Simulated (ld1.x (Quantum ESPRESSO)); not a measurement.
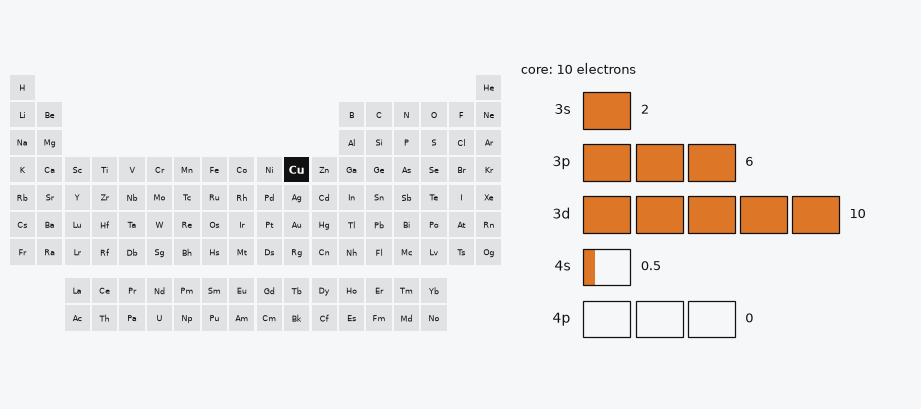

*Left, the place of copper in the periodic table; right, the valence shells of the reference configuration: a box for each of the 2l + 1 orbitals, shaded by the share of the shell that is filled, with the electron count at the right.*

## Run report: Cu, pseudopotential generation (part 1 of 2)

Copper (Cu, Z = 29), core [Ne], reference valence 3s2 3p6 3d10 4s0.5 4p0 (an ion of charge +0.5), valence charge 19. Computed at this level: RRKJ potential, PBE, non-relativistic, made with ld1.x (Quantum ESPRESSO) 7.5.

**Log**
```
     Program LD1 v.7.5
     --------------------------- All-electron run ----------------------------

     Cu

     atomic number is 29.00
     dft =PBE   lsd =0 sic =0 latt =0  beta=0.20 tr2=1.0E-14
     Exchange-correlation= PBE
                           (   1   4   3   4   0   0   0)
     mesh =1199 r(mesh) = 100.25372 a.u. xmin = -7.00 dx = 0.01250
     1 Ry =  13.60569312 eV

     n l     nl                  e(Ry)          e(Ha)          e(eV)
     1 0     1S 1( 2.00)      -643.1513      -321.5756     -8750.5188
     2 0     2S 1( 2.00)       -76.7173       -38.3586     -1043.7915
     2 1     2P 1( 6.00)       -67.2926       -33.6463      -915.5621
     3 0     3S 1( 2.00)        -8.4517        -4.2259      -114.9917
     3 1     3P 1( 6.00)        -5.5241        -2.7621       -75.1598
     3 2     3D 1(10.00)        -0.6808        -0.3404        -9.2634
     4 0     4S 1( 0.50)        -0.5777        -0.2889        -7.8601
     4 1     4P 1( 0.00)        -0.2491        -0.1245        -3.3891

     final scf error:  2.9E-15 reached in  26 iterations

     Etot =   -3280.359080 Ry,   -1640.179540 Ha,  -44631.558975 eV

     Ekin =    3277.982508 Ry,    1638.991254 Ha,   44599.224061 eV
     Encl =   -7844.419222 Ry,   -3922.209611 Ha, -106728.760668 eV
     Eh   =    1419.774233 Ry,     709.887116 Ha,   19317.012518 eV
     Exc  =    -133.696598 Ry,     -66.848299 Ha,   -1819.034886 eV

     normalization and overlap integrals

     s(1S/1S) =  1.000000  <r> =   0.0529  <r2> =    0.0038  r(max) =   0.0349
     s(2S/2S) =  1.000000  <r> =   0.2387  <r2> =    0.0671  r(max) =   0.2009
     s(2P/2P) =  1.000000  <r> =   0.2078  <r2> =    0.0529  r(max) =   0.1604
     s(3S/3S) =  1.000000  <r> =   0.7227  <r2> =    0.6042  r(max) =   0.6189
     s(3P/3P) =  1.000000  <r> =   0.7547  <r2> =    0.6743  r(max) =   0.6267
     s(3D/3D) =  1.000000  <r> =   1.0244  <r2> =    1.4737  r(max) =   0.6036
     s(4S/4S) =  1.000000  <r> =   2.7993  <r2> =    9.1414  r(max) =   2.2428
     s(4P/4P) =  1.000000  <r> =   4.0176  <r2> =   19.1434  r(max) =   3.1431

     ------------------------ End of All-electron run ------------------------

     --------------------- Generating NC pseudopotential ---------------------

      Generating local pot.: lloc=0, matching radius rcloc =   1.0500

      Wfc   3P  rcut= 1.008  Estimated cut-off energy=      177.42 Ry
      This function has    0 nodes for 0 < r <    1.008

      Wfc   3D  rcut= 0.693  Estimated cut-off energy=      480.49 Ry
      This function has    0 nodes for 0 < r <    0.693

     ------------------- End of pseudopotential generation -------------------

     --------------------------- All-electron run ----------------------------

     Cu

     atomic number is 29.00
     dft =PBE   lsd =0 sic =0 latt =0  beta=0.20 tr2=1.0E-14
     Exchange-correlation= PBE
                           (   1   4   3   4   0   0   0)
     mesh =1199 r(mesh) = 100.25372 a.u. xmin = -7.00 dx = 0.01250
     1 Ry =  13.60569312 eV

     n l     nl                  e(Ry)          e(Ha)          e(eV)
     1 0     1S 1( 2.00)      -643.1513      -321.5756     -8750.5188
     2 0     2S 1( 2.00)       -76.7173       -38.3586     -1043.7915
     2 1     2P 1( 6.00)       -67.2926       -33.6463      -915.5621
     3 0     3S 1( 2.00)        -8.4517        -4.2259      -114.9917
     3 1     3P 1( 6.00)        -5.5241        -2.7621       -75.1598
     3 2     3D 1(10.00)        -0.6808        -0.3404        -9.2634
     4 0     4S 1( 0.50)        -0.5777        -0.2889        -7.8601
     4 1     4P 1( 0.00)        -0.2491        -0.1245        -3.3891

     final scf error:  2.9E-15 reached in  26 iterations

     Etot =   -3280.359080 Ry,   -1640.179540 Ha,  -44631.558975 eV

     Ekin =    3277.982508 Ry,    1638.991254 Ha,   44599.224061 eV
     Encl =   -7844.419222 Ry,   -3922.209611 Ha, -106728.760668 eV
     Eh   =    1419.774233 Ry,     709.887116 Ha,   19317.012518 eV
     Exc  =    -133.696598 Ry,     -66.848299 Ha,   -1819.034886 eV

     normalization and overlap integrals

     s(1S/1S) =  1.000000  <r> =   0.0529  <r2> =    0.0038  r(max) =   0.0349
     s(2S/2S) =  1.000000  <r> =   0.2387  <r2> =    0.0671  r(max) =   0.2009
     s(2P/2P) =  1.000000  <r> =   0.2078  <r2> =    0.0529  r(max) =   0.1604
     s(3S/3S) =  1.000000  <r> =   0.7227  <r2> =    0.6042  r(max) =   0.6189
     s(3P/3P) =  1.000000  <r> =   0.7547  <r2> =    0.6743  r(max) =   0.6267
     s(3D/3D) =  1.000000  <r> =   1.0244  <r2> =    1.4737  r(max) =   0.6036
     s(4S/4S) =  1.000000  <r> =   2.7993  <r2> =    9.1414  r(max) =   2.2428
     s(4P/4P) =  1.000000  <r> =   4.0176  <r2> =   19.1434  r(max) =   3.1431

     ------------------------ End of All-electron run ------------------------

     Computing logarithmic derivative in   1.14909
     Computing logarithmic derivative in   1.14909
     Computing the partial wave expansion
       no projector for channel:   0
     R is outside the sphere for l=    1 j= 0.00
     R is outside the sphere for l=    2 j= 0.00

     ---------------------- Testing the pseudopotential ----------------------

     Cu

     atomic number is 29.00   valence charge is 19.00
     dft =PBE   lsd =0 sic =0 latt =0  beta=0.20 tr2=1.0E-14
     mesh =1199 r(mesh) = 100.25372 xmin = -7.00 dx = 0.01250

     n l     nl             e AE (Ry)        e PS (Ry)    De AE-PS (Ry)
     1 0     3S   1( 2.00)       -8.45173       -8.45173        0.00000
     2 1     3P   1( 6.00)       -5.52414       -5.52414        0.00000
     3 2     3D   1(10.00)       -0.68084       -0.68084       -0.00000
     2 0     4S   1( 0.50)       -0.57770       -0.61513        0.03743  !
     3 1     4P   1( 0.00)       -0.24910       -0.25339        0.00429

     eps = 3.5E-15  iter = 16

     Etot =   -3280.359080 Ry,   -1640.179540 Ha,  -44631.558975 eV
     Etotps =  -392.882689 Ry,    -196.441344 Ha,   -5345.441296 eV

     Ekin =     245.138334 Ry,     122.569167 Ha,    3335.276945 eV
     Encl =    -838.237099 Ry,    -419.118550 Ha,  -11404.796736 eV
     Ehrt =     347.152747 Ry,     173.576373 Ha,    4723.253742 eV
     Ecxc =     -37.566560 Ry,     -18.783280 Ha,    -511.119088 eV
     Epseu=    -109.370110 Ry,     -54.685055 Ha,   -1488.056159 eV

     ---------------------- End of pseudopotential test ----------------------
```

**Output of the test run (extracts)**
```
     ---------------------- Testing the pseudopotential ----------------------

     Cu

     atomic number is 29.00   valence charge is 19.00
     dft =PBE   lsd =0 sic =0 latt =0  beta=0.20 tr2=1.0E-14
     mesh =1199 r(mesh) = 100.25372 xmin = -7.00 dx = 0.01250

     n l     nl             e AE (Ry)        e PS (Ry)    De AE-PS (Ry)
     1 0     3S   1( 2.00)       -8.45173       -8.45173        0.00000
     2 1     3P   1( 6.00)       -5.52414       -5.52414        0.00000
     3 2     3D   1(10.00)       -0.68084       -0.68084       -0.00000
     2 0     4S   1( 0.50)       -0.57770       -0.61513        0.03743  !
     3 1     4P   1( 0.00)       -0.24910       -0.25339        0.00429

     eps = 8.4E-15  iter = 25

     Etot =   -3280.359080 Ry,   -1640.179540 Ha,  -44631.558974 eV
     Etotps =  -392.882688 Ry,    -196.441344 Ha,   -5345.441291 eV

     Ekin =     245.138335 Ry,     122.569167 Ha,    3335.276952 eV
     Encl =    -838.237099 Ry,    -419.118550 Ha,  -11404.796738 eV
     Ehrt =     347.152747 Ry,     173.576374 Ha,    4723.253743 eV
     Ecxc =     -37.566560 Ry,     -18.783280 Ha,    -511.119088 eV
     Epseu=    -109.370110 Ry,     -54.685055 Ha,   -1488.056160 eV

     ---------------------- End of pseudopotential test ----------------------

     ---------------------- Testing the pseudopotential ----------------------

     Cu

     atomic number is 29.00   valence charge is 19.00
     dft =PBE   lsd =0 sic =0 latt =0  beta=0.20 tr2=1.0E-14
     mesh =1199 r(mesh) = 100.25372 xmin = -7.00 dx = 0.01250

     n l     nl             e AE (Ry)        e PS (Ry)    De AE-PS (Ry)
     1 0     3S   1( 2.00)       -8.15450       -8.14451       -0.00998  !
     2 1     3P   1( 6.00)       -5.22599       -5.21581       -0.01018  !
     3 2     3D   1(10.00)       -0.38318       -0.37322       -0.00995  !
     2 0     4S   1( 1.00)       -0.32621       -0.35267        0.02646  !
     3 1     4P   1( 0.00)       -0.05187       -0.05135       -0.00052

     eps = 7.7E-15  iter = 24

     Etot =   -3280.584001 Ry,   -1640.292001 Ha,  -44634.619187 eV
     Etotps =  -393.123547 Ry,    -196.561773 Ha,   -5348.718337 eV
     dEtot_ae =      -0.224921 Ry
     dEtot_ps =      -0.240858 Ry,   Delta E=       0.015937 Ry

     Ekin =     244.461035 Ry,     122.230518 Ha,    3326.061825 eV
     Encl =    -843.932537 Ry,    -421.966268 Ha,  -11482.287112 eV
     Ehrt =     352.932773 Ry,     176.466386 Ha,    4801.894997 eV
     Ecxc =     -37.709403 Ry,     -18.854701 Ha,    -513.062559 eV
     Epseu=    -108.875415 Ry,     -54.437708 Ha,   -1481.325488 eV

     ---------------------- End of pseudopotential test ----------------------

     ---------------------- Testing the pseudopotential ----------------------

     Cu

     atomic number is 29.00   valence charge is 19.00
     dft =PBE   lsd =0 sic =0 latt =0  beta=0.20 tr2=1.0E-14
     mesh =1199 r(mesh) = 100.25372 xmin = -7.00 dx = 0.01250

     n l     nl             e AE (Ry)        e PS (Ry)    De AE-PS (Ry)
     1 0     3S   1( 2.00)       -8.78265       -8.79410        0.01144  !
     2 1     3P   1( 6.00)       -5.85599       -5.86760        0.01161  !
     3 2     3D   1(10.00)       -1.01071       -1.02191        0.01120  !
     2 0     4S   1( 0.00)       -0.85175       -0.90117        0.04942  !
     3 1     4P   1( 0.00)       -0.47567       -0.48684        0.01117  !

     eps = 4.4E-15  iter = 18

     Etot =   -3280.002516 Ry,   -1640.001258 Ha,  -44626.707681 eV
     Etotps =  -392.504480 Ry,    -196.252240 Ha,   -5340.295503 eV
     dEtot_ae =       0.356563 Ry
     dEtot_ps =       0.378208 Ry,   Delta E=      -0.021645 Ry

     Ekin =     245.931386 Ry,     122.965693 Ha,    3346.066963 eV
     Encl =    -831.896018 Ry,    -415.948009 Ha,  -11318.521929 eV
     Ehrt =     340.881751 Ry,     170.440876 Ha,    4637.932499 eV
     Ecxc =     -37.414540 Ry,     -18.707270 Ha,    -509.050750 eV
     Epseu=    -110.007059 Ry,     -55.003529 Ha,   -1496.722286 eV

     ---------------------- End of pseudopotential test ----------------------

     ---------------------- Testing the pseudopotential ----------------------

     Cu

     atomic number is 29.00   valence charge is 19.00
     dft =PBE   lsd =0 sic =0 latt =0  beta=0.20 tr2=1.0E-14
     mesh =1199 r(mesh) = 100.25372 xmin = -7.00 dx = 0.01250

     n l     nl             e AE (Ry)        e PS (Ry)    De AE-PS (Ry)
     1 0     3S   1( 2.00)      -10.03587      -10.04948        0.01361  !
     2 1     3P   1( 6.00)       -7.09983       -7.11341        0.01357  !
     3 2     3D   1( 9.00)       -2.19304       -2.20583        0.01279  !
     2 0     4S   1( 0.00)       -1.61406       -1.69179        0.07773  !
     3 1     4P   1( 0.00)       -1.12035       -1.14190        0.02155  !

     eps = 2.2E-15  iter = 22

     Etot =   -3278.423407 Ry,   -1639.211704 Ha,  -44605.222810 eV
     Etotps =  -390.913092 Ry,    -195.456546 Ha,   -5318.643571 eV
     dEtot_ae =       1.935672 Ry
     dEtot_ps =       1.969596 Ry,   Delta E=      -0.033924 Ry

     Ekin =     242.822471 Ry,     121.411236 Ha,    3303.768028 eV
     Encl =    -807.265107 Ry,    -403.632553 Ha,  -10983.401312 eV
     Ehrt =     319.342988 Ry,     159.671494 Ha,    4344.882690 eV
     Ecxc =     -36.360938 Ry,     -18.180469 Ha,    -494.715770 eV
     Epseu=    -109.452506 Ry,     -54.726253 Ha,   -1489.177207 eV

     ---------------------- End of pseudopotential test ----------------------

     ---------------------- Testing the pseudopotential ----------------------

     Cu

     atomic number is 29.00   valence charge is 19.00
     dft =PBE   lsd =0 sic =0 latt =0  beta=0.20 tr2=1.0E-14
     mesh =1199 r(mesh) = 100.25372 xmin = -7.00 dx = 0.01250

     n l     nl             e AE (Ry)        e PS (Ry)    De AE-PS (Ry)
     1 0     3S   1( 2.00)       -8.30811       -8.31259        0.00448
     2 1     3P   1( 6.00)       -5.38054       -5.38505        0.00450
     3 2     3D   1(10.00)       -0.53551       -0.53960        0.00409
     2 0     4S   1( 0.00)       -0.42972       -0.46739        0.03767  !
     3 1     4P   1( 1.00)       -0.12491       -0.12937        0.00446

     eps = 4.9E-15  iter = 25

     Etot =   -3280.294165 Ry,   -1640.147083 Ha,  -44630.675764 eV
     Etotps =  -392.803635 Ry,    -196.401818 Ha,   -5344.365722 eV
     dEtot_ae =       0.064915 Ry
     dEtot_ps =       0.079053 Ry,   Delta E=      -0.014138 Ry

     Ekin =     245.684857 Ry,     122.842428 Ha,    3342.712769 eV
     Encl =    -840.941896 Ry,    -420.470948 Ha,  -11441.597375 eV
     Ehrt =     349.786674 Ry,     174.893337 Ha,    4759.090147 eV
     Ecxc =     -37.611123 Ry,     -18.805561 Ha,    -511.725392 eV
     Epseu=    -109.722148 Ry,     -54.861074 Ha,   -1492.845870 eV

     ---------------------- End of pseudopotential test ----------------------
```

(Continued in part 2.) Outcome of the run: generated; the pseudo-atom misses its reference levels by up to 0.51 eV (4s, which has no pseudo-wave of its own).

Time and hardware: the calculation behind this took 1.2 s of wall time on one thread (processor not recorded).
